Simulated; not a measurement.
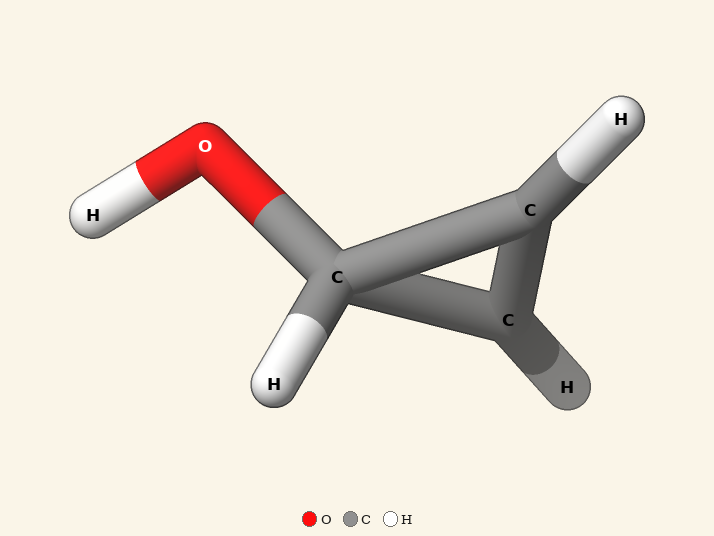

The geometry was computed by an optimisation with PBE-D4/def2-SVP. No frequency run is at hand to confirm it as a minimum. Properties computed with RKS PBE-D4/def2-SVP.

What does the calculation give?

The species is C₃H₄O (`OC1C=C1`).
- dipole moment: 1.29 D
- dispersion correction: −11.1 kJ/mol

Timing: a run of the calculation behind this (8 atoms in its input) took 11 s (wall time) on 2 threads of Intel Xeon Platinum 8375C. The host was shared with other jobs. The program was a development build.
